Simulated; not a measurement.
Run report: Cr$_{7}$GaO$_{12}$, single-point calculation (part 1 of 2)

Cr$_{7}$GaO$_{12}$ (P1, 20 atoms in the cell), computed with DFT PBE+U, scalar-relativistic, plane waves, PAW, Ueff = 3.7 eV on Cr d, spin-polarised.

The structure was built on a prototype by a generator; it need not be a known phase. Figures and captions count atoms from 1; the log counts them from 0 in places.

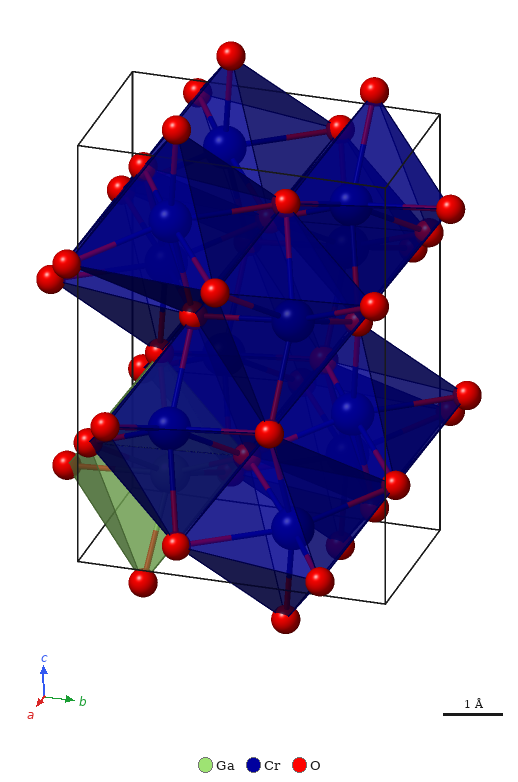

Fig. 1: The structure (polyhedral view of the cell of the calculation, seen slightly off an axis; polyhedra are completed across the faces of the cell).

**Input**
```yaml
crystal:
  lattice:
    - [-2.5340095846, -4.3890589081, -3.89919e-05]
    - [-2.5339502515, 1.4630265326, 4.559208802]
    - [-5.0678893056, 2.9259231368, -4.5591616354]
  atoms:
    - { symbol: Ga, position: [0.5009992371, 0.2118893167, 0.1446043899] }
    - { symbol: Cr, position: [-0.0008903705, 0.6995909878, 0.6498873324], spin: 2.79 }
    - { symbol: Cr, position: [0.4995144493, 0.8044582293, 0.3484282261], spin: 2.79 }
    - { symbol: Cr, position: [0.0004886549, 0.3004472312, 0.8490811667], spin: 2.78 }
    - { symbol: Cr, position: [0.4988225456, 0.799485468, 0.8510230997], spin: 2.78 }
    - { symbol: Cr, position: [0.001173002, 0.2974266695, 0.3505215612], spin: 2.77 }
    - { symbol: Cr, position: [0.499259947, 0.1983303154, 0.6499473307], spin: 2.77 }
    - { symbol: Cr, position: [0.0007789661, 0.6992790976, 0.1512560972], spin: 2.76 }
    - { symbol: O, position: [0.3485604279, 0.8489005687, 0.1001900812] }
    - { symbol: O, position: [0.8496132037, 0.3490408564, 0.600177037] }
    - { symbol: O, position: [0.8496514361, 0.6491997394, 0.9004838692] }
    - { symbol: O, position: [0.3505771355, 0.1503559182, 0.4014257191] }
    - { symbol: O, position: [0.2996923905, 0.4993314539, 0.7500134097] }
    - { symbol: O, position: [0.8018009005, -0.0016630142, 0.2500550423] }
    - { symbol: O, position: [0.6499164205, 0.1499368119, 0.9020346704] }
    - { symbol: O, position: [0.1500825137, 0.6492443798, 0.4001006039] }
    - { symbol: O, position: [0.1524477537, 0.347411031, 0.0999210359] }
    - { symbol: O, position: [0.6493141823, 0.8499169447, 0.600454191] }
    - { symbol: O, position: [0.6988287403, 0.4978599039, 0.2500233159] }
    - { symbol: O, position: [0.1993684638, -0.0004419093, 0.7503718205] }
basis:
  ecutwfc: 420
kpoints:
  mp_grid: { grid: [6, 6, 4] }
  band_path:
    path: [[0.0, 0.0, 0.0], [-0.020833, 0.322917, -0.208333], [0.5, 0.5, 0.0]]
    npoints: 1
hamiltonian:
  xc: pbe
  hubbard: { sites: [{ species: Cr, l: d, u_eff: 3.7 }] }
scf:
  occupations: { method: gaussian, width: 0.02 }
  n_extra_bands: 13
output:
  forces: true
  stress: true
  eigenvalues: true
  populations: true
  write_density: true
  write_potential: true
  elf: true
  volumetric_format: npy
magnetization:
  spin_polarized: true
```

Run as:
```bash
dft run input.yaml --threads 8 --pin off --max-ram 22528MiB --backend cpu --events-out ev --progress --plain --runs-dir out
```

**Output**
```
Warning: the band count 105 (scf.n_extra_bands) hosts the net moment |M| = 19.4400 μB (N_el = 183) but caps the reachable moment at 2·n_bands − N_el = 27.0000 μB, below the 122 bands that the automatic rule leaves for it — a moment growing past the seed, or the majority channel's smearing tail, pins there with fewer empty majority states than that count leaves; raise or omit scf.n_extra_bands unless the cap is intended
Ga: projections on atomic orbitals take those of the free atom [Ar] 3d10 4s2 4p1, of charge +0.00 (hamiltonian.pseudopotentials.projection_atoms); the dataset's partial waves leave at most 1.1e-6 of an orbital's norm unspanned inside its sphere
Cr: projections on atomic orbitals take those of the free atom [Ne] 3s2 3p6 3d5 4s1, of charge +0.00 (hamiltonian.pseudopotentials.projection_atoms); the dataset's partial waves leave at most 7.0e-7 of an orbital's norm unspanned inside its sphere
O: projections on atomic orbitals take those of the free atom [He] 2s2 2p4, of charge +0.00 (hamiltonian.pseudopotentials.projection_atoms); the dataset's partial waves leave at most 1.9e-8 of an orbital's norm unspanned inside its sphere
scf.n_extra_bands = 13 over 92 filled bands (N_el = 183.0): the run solves 105 bands
Engine: dft, aarch64-unknown-linux-gnu
Pseudopotentials: kind: paw
Pseudopotential: Ga, paw, valence charge 13, recommended cutoff 420 eV (normal), Ga.paw
Pseudopotential: Cr, paw, valence charge 14, recommended cutoff 420 eV (normal), Cr.paw
Pseudopotential: O, paw, valence charge 6, recommended cutoff 420 eV (normal), O.paw
Functional definition: PBE
  parameter kappa = 0.804
  parameter beta = 0.06672455060314922
  exchange = pbe_x(kappa = kappa, mu = beta*pi^2/3)
  correlation = pbe_c(beta = beta)
Crystal: 20 atoms, lattice volume = 202.823 Å³
Basis set: ecut = 420 eV, 3917 PW (Γ), exchange–correlation on 72×80×100 points (8 copies of the dense FFT grid, shifted against one another)
Bands: 105, of which v1, the nominal top of the filled ones, is band 92 counted from 1 (91 counted from 0)
Symmetry: 1 space group operations
Space group: P1 (ITA 1), of the structure as read, at distance tolerance 5.9e-5 Å
Magnetic group: BNS 1.1 (UNI 1), of the structure as read, at distance tolerance 5.9e-5 Å
k-points: 76 of 144 (time reversal used)
Non-local potential: Ga, projectors of the file, l = 0: 2, l = 1: 2, l = 2: 3, l = 3: 1
Non-local potential: Cr, projectors of the file, l = 0: 3, l = 1: 2, l = 2: 3, l = 3: 1
Non-local potential: O, projectors of the file, l = 0: 2, l = 1: 2, l = 2: 1
PAW form: soft (Blöchl's): semilocal exchange-correlation on the pseudo side does not see the compensation charge
PAW one-centre angular grid: Ga, 590 points (default); XC on 64 Gauss nodes
PAW one-centre angular grid: Cr, 590 points (default); XC on 64 Gauss nodes
PAW one-centre angular grid: O, 110 points (default); XC on 64 Gauss nodes
Initial density: superposition of atomic densities (chi_scale 0.1, normalization cell, long waves kept (reshape's long-wave potential 0.10 eV rms))
Starting moments: Σ|m| = 19.44 μB on 7 of 20 sites
Initial wavefunctions: pseudopotential atomic-orbital guess
Functional: x = pbe(κ = 0.804, μ = 0.2195149727645171), c = pbe(β = 0.06672455060314922)
iter 1 solved again at ethr=2.16e-3 eV; its pass at ethr=3.10e-3 eV (dr2=3.96e0 eV) is discarded
SCF iter   1: F=—  HF=-34220.123739 eV  |F-HF|=—  |Δ(HF+E_count)|=         —  Δρ=4.63e-2 (↑4.63e-2 ↓4.46e-2)  dr2=3.95e0  dr2_m=2.16e0  M=21.000 μB ∫|m|=23.937 μB  β_m=1.00  ethr=2.16e-3  ⟨swp⟩=1.0  Hψ=73605  notcnv=0
preconditioner: auto → Resta (q_TF=auto, 2.682 Å⁻¹)  ε∞=8.8  [insulator: Δε(μ)=0.510 eV  Ē_g=10.533 eV  σ=0.020 eV  W_gap=1.00  n_scr=62 (ndim 8)  ℏωp=29.4 eV  f_vac=0.000  D(μ)=0.00/eV (n_scr^D=0)  ε∞_Penn≈8.8]
spin=Collinear: Resta preconditioning applied to the charge; magnetization (m = ρ↑ − ρ↓) channel mixes plain (no charge-response kernel on spin).
SCF iter   2: F=—  HF=-34225.256468 eV  |F-HF|=—  |Δ(HF+E_count)|=    5.13e0  Δρ=2.50e-2 (↑2.50e-2 ↓2.21e-2)  dr2=2.28e0  dr2_m=4.86e-2  M=21.000 μB ∫|m|=24.359 μB  β_m=0.30  ethr=2.16e-3  ⟨swp⟩=3.3  Hψ=29481  notcnv=0  defer=14
SCF iter   3: F=—  HF=-34227.935570 eV  |F-HF|=—  |Δ(HF+E_count)|=    2.68e0  Δρ=1.26e-2 (↑1.26e-2 ↓1.01e-2)  dr2=5.49e-1  dr2_m=2.70e-2  M=21.000 μB ∫|m|=24.377 μB  β_m=1.00  ethr=1.25e-3  ⟨swp⟩=2.6  Hψ=30954  notcnv=0  defer=109
SCF iter   4: F=—  HF=-34229.103166 eV  |F-HF|=—  |Δ(HF+E_count)|=    1.17e0  Δρ=6.75e-3 (↑6.75e-3 ↓5.56e-3)  dr2=1.29e-1  dr2_m=1.33e-2  M=21.000 μB ∫|m|=24.065 μB  β_m=0.30  ethr=3.00e-4  ⟨swp⟩=3.0  Hψ=27548  notcnv=0  defer=185
SCF iter   5: F=—  HF=-34229.846897 eV  |F-HF|=—  |Δ(HF+E_count)|=   7.44e-1  Δρ=5.14e-3 (↑5.14e-3 ↓2.60e-3)  dr2=5.04e-2  dr2_m=1.81e-2  M=21.000 μB ∫|m|=23.842 μB  β_m=0.30  ethr=7.02e-5  ⟨swp⟩=3.8  Hψ=27747  notcnv=0  defer=175
SCF iter   6: F=—  HF=-34230.278934 eV  |F-HF|=—  |Δ(HF+E_count)|=   4.32e-1  Δρ=5.38e-3 (↑5.38e-3 ↓1.85e-3)  dr2=4.67e-2  dr2_m=1.96e-2  M=21.000 μB ∫|m|=23.663 μB  β_m=0.30  ethr=2.75e-5  ⟨swp⟩=3.7  Hψ=27349  notcnv=0  defer=159
SCF iter   7: F=—  HF=-34230.508579 eV  |F-HF|=—  |Δ(HF+E_count)|=   2.30e-1  Δρ=2.95e-3 (↑2.69e-3 ↓2.95e-3)  dr2=1.59e-3  dr2_m=1.41e-2  M=21.000 μB ∫|m|=23.553 μB  β_m=0.30  ethr=2.55e-5  ⟨swp⟩=3.3  Hψ=28753  notcnv=0  defer=147
SCF iter   8: F=—  HF=-34230.633777 eV  |F-HF|=—  |Δ(HF+E_count)|=   1.25e-1  Δρ=2.88e-3 (↑2.88e-3 ↓2.71e-3)  dr2=3.94e-4  dr2_m=1.44e-2  M=21.000 μB ∫|m|=23.418 μB  β_m=0.30  ethr=8.71e-7  ⟨swp⟩=3.1  Hψ=30745  notcnv=0  defer=144
SCF iter   9: F=—  HF=-34230.706369 eV  |F-HF|=—  |Δ(HF+E_count)|=   7.26e-2  Δρ=3.44e-3 (↑3.44e-3 ↓2.10e-3)  dr2=4.11e-3  dr2_m=1.42e-2  M=21.000 μB ∫|m|=23.295 μB  β_m=0.30  ethr=2.15e-7  ⟨swp⟩=3.1  Hψ=32343  notcnv=0  defer=136
SCF iter  10: F=—  HF=-34230.748679 eV  |F-HF|=—  |Δ(HF+E_count)|=   4.23e-2  Δρ=2.98e-3 (↑2.98e-3 ↓2.01e-3)  dr2=2.35e-3  dr2_m=1.16e-2  M=21.000 μB ∫|m|=23.202 μB  β_m=0.30  ethr=2.15e-7  ⟨swp⟩=2.9  Hψ=33848  notcnv=0  defer=135
SCF iter  11: F=—  HF=-34230.773495 eV  |F-HF|=—  |Δ(HF+E_count)|=   2.48e-2  Δρ=2.51e-3 (↑2.51e-3 ↓1.92e-3)  dr2=9.42e-4  dr2_m=9.08e-3  M=21.000 μB ∫|m|=23.123 μB  β_m=0.30  ethr=2.15e-7  ⟨swp⟩=2.7  Hψ=33596  notcnv=0  defer=135
SCF iter  12: F=—  HF=-34230.788547 eV  |F-HF|=—  |Δ(HF+E_count)|=   1.51e-2  Δρ=2.17e-3 (↑2.17e-3 ↓1.75e-3)  dr2=4.56e-4  dr2_m=7.13e-3  M=21.000 μB ∫|m|=23.056 μB  β_m=0.30  ethr=2.15e-7  ⟨swp⟩=2.6  Hψ=31527  notcnv=0  defer=137
SCF iter  13: F=—  HF=-34230.797774 eV  |F-HF|=—  |Δ(HF+E_count)|=   9.23e-3  Δρ=1.83e-3 (↑1.83e-3 ↓1.60e-3)  dr2=1.47e-4  dr2_m=5.45e-3  M=21.000 μB ∫|m|=22.999 μB  β_m=0.30  ethr=2.15e-7  ⟨swp⟩=2.7  Hψ=29631  notcnv=0  defer=136
SCF iter  14: F=—  HF=-34230.803546 eV  |F-HF|=—  |Δ(HF+E_count)|=   5.77e-3  Δρ=1.54e-3 (↑1.37e-3 ↓1.54e-3)  dr2=6.73e-5  dr2_m=3.94e-3  M=21.000 μB ∫|m|=22.954 μB  β_m=0.30  ethr=8.02e-8  ⟨swp⟩=2.5  Hψ=31683  notcnv=0  defer=137
SCF iter  15: F=—  HF=-34230.807232 eV  |F-HF|=—  |Δ(HF+E_count)|=   3.69e-3  Δρ=1.49e-3 (↑1.49e-3 ↓1.15e-3)  dr2=2.58e-4  dr2_m=3.23e-3  M=21.000 μB ∫|m|=22.909 μB  β_m=0.30  ethr=3.68e-8  ⟨swp⟩=2.1  Hψ=30478  notcnv=0  defer=137
Mixer restart at iter 15: flushing history
spin-set hold released at iteration 15 (site moments contracting): the magnetisation degrees of freedom join the quasi-Newton model from the next iteration; the mixer history was flushed
SCF iter  16: F=—  HF=-34230.809663 eV  |F-HF|=—  |Δ(HF+E_count)|=   2.43e-3  Δρ=1.27e-3 (↑1.27e-3 ↓1.01e-3)  dr2=1.78e-4  dr2_m=2.39e-3  M=21.000 μB ∫|m|=22.874 μB  β_m=0.45  ethr=3.68e-8  ⟨swp⟩=2.5  Hψ=29297  notcnv=0  defer=137
SCF iter  17: F=—  HF=-34230.814024 eV  |F-HF|=—  |Δ(HF+E_count)|=   4.36e-3  Δρ=5.04e-4 (↑5.04e-4 ↓3.97e-4)  dr2=5.36e-5  dr2_m=3.72e-4  M=21.000 μB ∫|m|=22.756 μB  β_m=0.76  ethr=3.68e-8  ⟨swp⟩=3.3  Hψ=39833  notcnv=0  defer=136
SCF iter  18: F=—  HF=-34230.814481 eV  |F-HF|=—  |Δ(HF+E_count)|=   4.57e-4  Δρ=1.35e-4 (↑1.35e-4 ↓8.63e-5)  dr2=7.84e-5  dr2_m=2.92e-6  M=21.000 μB ∫|m|=22.696 μB  β_m=0.64  ethr=2.93e-8  ⟨swp⟩=2.7  Hψ=32826  notcnv=0  defer=138
SCF iter  19: F=—  HF=-34230.814470 eV  |F-HF|=—  |Δ(HF+E_count)|=   1.06e-5  Δρ=5.39e-5 (↑5.39e-5 ↓1.05e-5)  dr2=3.64e-6  dr2_m=1.67e-6  M=21.000 μB ∫|m|=22.699 μB  β_m=0.63  ethr=2.93e-8  ⟨swp⟩=2.0  Hψ=28668  notcnv=0  defer=138
SCF iter  20: F=—  HF=-34230.814470 eV  |F-HF|=—  |Δ(HF+E_count)|=   5.56e-7  Δρ=1.29e-5 (↑1.29e-5 ↓7.94e-6)  dr2=1.48e-7  dr2_m=1.49e-7  M=21.000 μB ∫|m|=22.697 μB  β_m=0.81  ethr=1.99e-9  ⟨swp⟩=2.0  Hψ=24094  notcnv=0  defer=138
SCF iter  21: F=—  HF=-34230.814471 eV  |F-HF|=—  |Δ(HF+E_count)|=   4.18e-7  Δρ=6.86e-6 (↑6.86e-6 ↓3.14e-6)  dr2=1.13e-7  dr2_m=1.45e-8  M=21.000 μB ∫|m|=22.697 μB  β_m=0.72  ethr=5.46e-11  ⟨swp⟩=11.8  Hψ=101520  notcnv=0
SCF iter  22: F=-34230.814471 eV  HF=-34230.814471 eV  |F-HF|=8.58e-9  |Δ(HF+E_count)|=   4.70e-9  Δρ=2.68e-6 (↑2.68e-6 ↓1.39e-6)  dr2=1.94e-8  dr2_m=2.55e-9  M=21.000 μB ∫|m|=22.697 μB  ethr=5.46e-11  ⟨swp⟩=8.0  Hψ=89632  notcnv=0
SCF 1 converged in 22 iterations: F = -34230.814471 eV  dr2 = 1.94e-8
  greatest PAW one-centre occupation: 1.000 electrons in one spin orbital (limit 2), on the Cr atom at site 2 (counted from 0), in its partial waves of l = 0
```

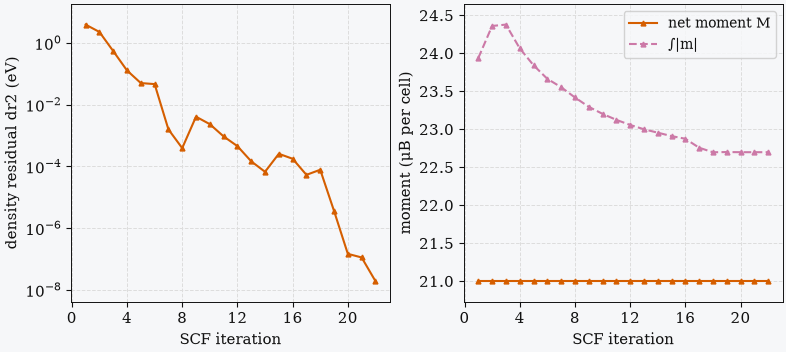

Fig. 2: Convergence of the self-consistent field: density residual dr2 and magnetic moment against the SCF iteration. The residual falls unevenly and jumps up by a factor of two or more 2 times on the way down. The net moment stays at 21.0 μB per cell.

```
WARN: an SCF from ferrimagnetic starting moments (0.00, -2.98, 2.98, 2.97, 2.98, 2.97, -2.97, -2.96, 0.00, 0.00, 0.00, 0.00, 0.00, 0.00, 0.00, 0.00, 0.00, 0.00, 0.00, 0.00 Bohr magnetons, atom by atom) was not made, by what the run has read of turns of its moments that order reads lower: the deck asks for what bars it, or types moments that do (magnetization.spin_polarized, in the input reference, names some of the keys), or the run goes by scf.lower_state_search: light, the default, which as a rule tries one only behind a close that has lost an order of both signs, or on which an open d or half-filled 4f shell of a PAW file has lost a moment that was set nearer to Hund's than to what is left; or, under a Hubbard U, one that names an f shell that the input leaves bare beside given moments, or a larger moment for a shell of low spin that is given one. standard, with a start from the atoms, tries one behind each close (in a relaxation, ahead of its steps or at their end). To set out from that order, type those moments (crystal.atoms[].spin; where shells were raised to Hund's moment, beside crystal.symmetry.detect: false) under scf.lower_state_search: light. The bands of the close that named these starting moments, or of the one ahead of a search that led to it (under cold or Methfessel-Paxton smearing those of the Gaussian ahead of it) read a cost of -131.51 meV for the turn to them, carried on from a small turn (-131.51 by the pairs of d shells alone)
NSCF: frozen V_eff on 3 k-points
SCF converged after 22 iterations
Magnetization: 21.0000 μB (102.0000 up, 81.0000 down)
Absolute magnetization: 22.6971 μB (∫|ρ↑−ρ↓|, with the PAW one-centre terms)
Spin contamination: 0.2677 ħ² per cell (⟨S²⟩ above its minimum at these occupations)
Per-site moments (μB) at R_I (Å): [(0.014341819075041019, 0.8036747234502086), (2.534276076446477, 0.8244755035193767), (2.540262324791117, 0.8299819851354212), (2.5247550410077944, 0.8241238899843373), (2.5269876653535324, 0.8227169698237925), (2.522593587822377, 0.8216938414597794), (2.5152741228016673, 0.8195003777200318), (2.5122572219784387, 0.8211104107068481), (-0.05202474451889534, 0.8211847677389437), (-0.07203092382570626, 0.8253796480604998), (-0.06880399746295837, 0.8263729404674074), (-0.055075357183184175, 0.8195003777200318), (-0.07092425625648512, 0.8251823828639681), (-0.05307336726725002, 0.8211104107068481), (-0.04674768511790671, 0.8051801165734866), (-0.06903961048627011, 0.8251243899910695), (-0.047145754813953, 0.8055614104797608), (-0.06837599758582379, 0.8244755035193767), (-0.04635242589226658, 0.8036747234502086), (-0.06922217405491779, 0.8241238899843373)]
Free energy (F): -34230.814471 eV
Harris-Foulkes:  -34230.814471 eV  (|F-HF|=8.58e-9)
Internal energy: -34230.814471 eV  (E = F + TS)
E sigma→0 (E₀):  -34230.814471 eV
Fermi energy:    11.624076 eV
```

Cost: the run behind this (20 atoms in its input) took 2.6 min of wall time on 8 threads of Arm Neoverse V2, with a peak memory of 3.4 GiB. The machine was shared, so the time is rough. The program was a development build.
